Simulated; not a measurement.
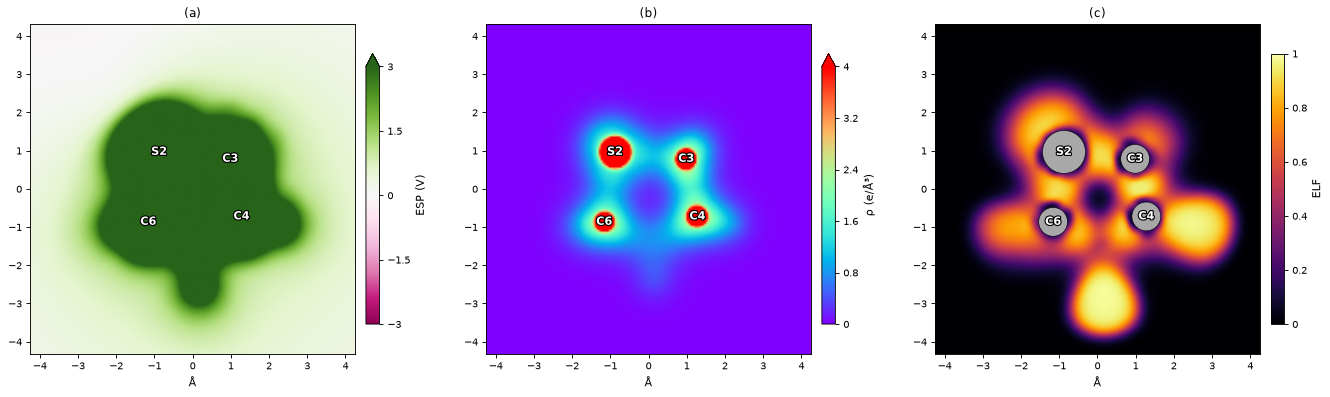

Figure 1: C4H9CuS2 (Cu(THT)(SH)). (a) molecular electrostatic potential; (b) electron density; (c) electron localisation function on the plane of atoms S2, C3 and C4. Grey discs cover the atomic cores in the ELF map.

Geometry: B3LYP-D4/def2-SVP.

Method: RKS PBE0-D4/def2-TZVP.

```xyz
16

Cu   -1.2713   -0.5487   -1.8577
S    -1.3281   -0.6627    0.3826
C    -0.8482    1.1017    0.7724
C     0.6285    1.0711    1.1920
C     1.3032   -0.1041    0.4758
C     0.3866   -1.3064    0.6776
H    -1.5145    1.4713    1.5637
H    -1.0160    1.6948   -0.1357
H     1.1129    2.0314    0.9571
H     0.7005    0.9258    2.2825
H     1.3999    0.1055   -0.6028
H     2.3116   -0.3044    0.8720
H     0.5663   -2.1305   -0.0249
H     0.4303   -1.6933    1.7072
S    -0.9891   -0.3325   -3.9824
H    -1.8725   -1.3189   -4.2794
```

Describe what can be read from this map.

Answer. The section cuts through S and C sites.
C–C (1.54 Å): the density is about 1.6 e/Å³ at the midpoint; the ELF peaks at about 0.95 between the atoms (a shared electron pair).
C–S (1.86 Å): ρ at the midpoint is about 1.2 e/Å³; the ELF peaks at about 0.90 between the atoms; a covalent bond.
The potential has no marked negative region in this plane.

Cost: a run of the PBE0-D4/def2-TZVP single point behind this (16 atoms in its input) took 9.5 s (wall time) on 4 threads of Arm Neoverse V2. Command: `dft run in.yaml --threads 4 --pin off --events-out ev --progress --plain --max-ram 8704MiB`. The host was shared, so the time is rough. The program was a development build.
